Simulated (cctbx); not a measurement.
# Bonding in the diffraction of CuAu₃

CuAu₃ (space group Pm3̄m, No. 221), a = 4.070 Å. Static structure factors of the conventional cell, from a density by PBE in GPAW (a 450 eV cutoff and 6 × 6 × 6 k-points), are set against those of free spherical atoms at the same places. The cell and the atoms were relaxed with PBE first.

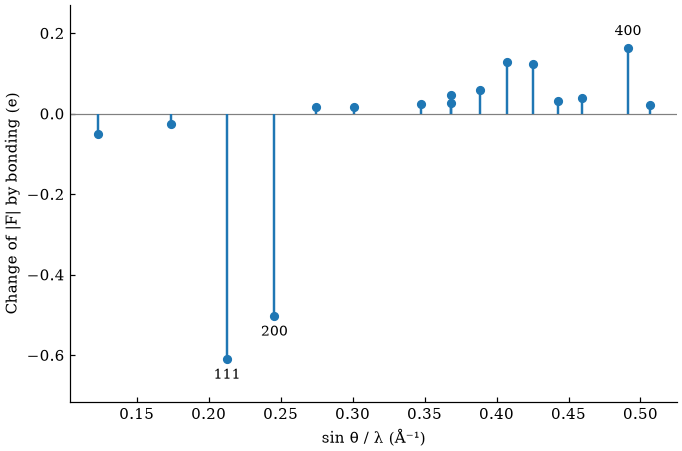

Among the reflections shown the largest change is on 111: |F| goes from 221.44 to 220.83 e, a change of −0.3 %. Past 0.35 Å⁻¹ no reflection shown changes by more than 0.17 e. The outer electrons, which bonding moves, are spread out in space, so they scatter to low angles; the compact cores rule the rest.

| reflection | d (Å) | free atoms (e) | crystal (e) | change (e) |
| --- | --- | --- | --- | --- |
| 100 | 4.070 | 47.19 | 47.14 | −0.051 |
| 110 | 2.878 | 45.01 | 44.98 | −0.027 |
| 111 | 2.350 | 221.44 | 220.83 | −0.610 |
| 200 | 2.035 | 212.24 | 211.74 | −0.503 |
| 210 | 1.820 | 40.62 | 40.63 | 0.016 |
| 211 | 1.662 | 39.58 | 39.59 | 0.016 |
| 220 | 1.439 | 186.07 | 186.10 | 0.024 |
| 221 | 1.357 | 37.13 | 37.18 | 0.046 |

Unless a measurement is named, the values are calculated.

Wall times in the study that this comes from, which may hold more runs than are used here (CuAu3), on shared hosts:

| program | run | level | atoms | k-mesh | cutoff | hardware | wall time |
| --- | --- | --- | --- | --- | --- | --- | --- |
| GPAW | SCF and density | PBE | 4 | 6×6×6 | 450 eV | 4 MPI ranks of Arm Neoverse N1 | 14 s |
| cctbx | structure factors | – | – | – | – | 1 thread of Arm Neoverse N1 | 0.43 s |

Each time is that of one step. Some steps read the files of earlier runs, which need not all be listed here.
